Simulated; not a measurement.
# States layer by layer in C/Mo(110)

The density of states of C/Mo(110), projected onto the atoms of each layer (PBE, 6 × 6 k-points in the plane). Symbols along the top name the layers, the dashed line is the Fermi level. The brightest or darkest 1 % of values share one colour.

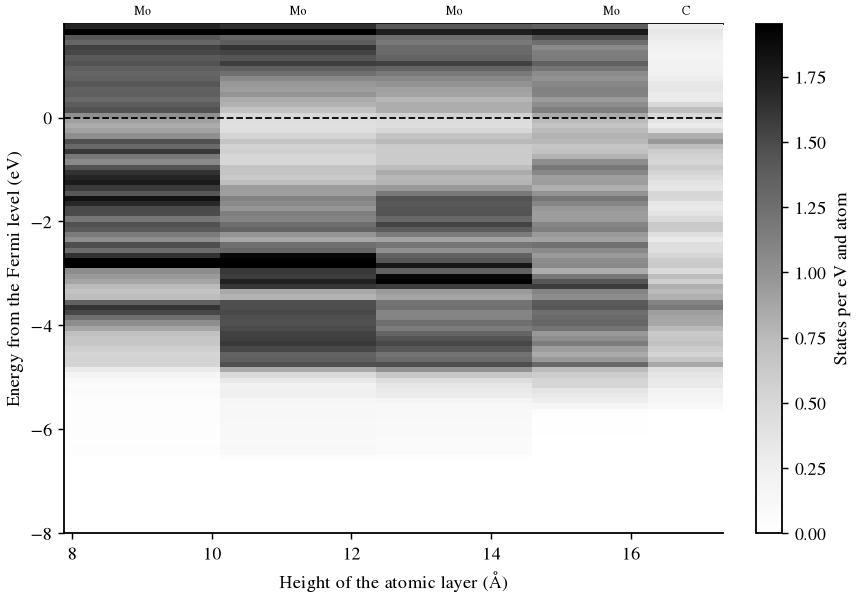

Within 1 eV of the Fermi level the Mo layer at 9.0 Å has the most states, 1.25 per eV and atom, and the C layer at 16.8 Å the fewest, 0.48. There is one C atom to 14.0 Å² of surface. C sits on the upper face alone. The lower face is bare. Only some of the empty bands were computed, so the map stops below the last of them and may lack states near its top.

Run time: 5.7 min on 4 threads of Arm Neoverse V1, shared host (relaxation of atoms and DOS, PBE, Mo8C, 18 atoms, k-mesh 6×6×1, cutoff 420 eV).
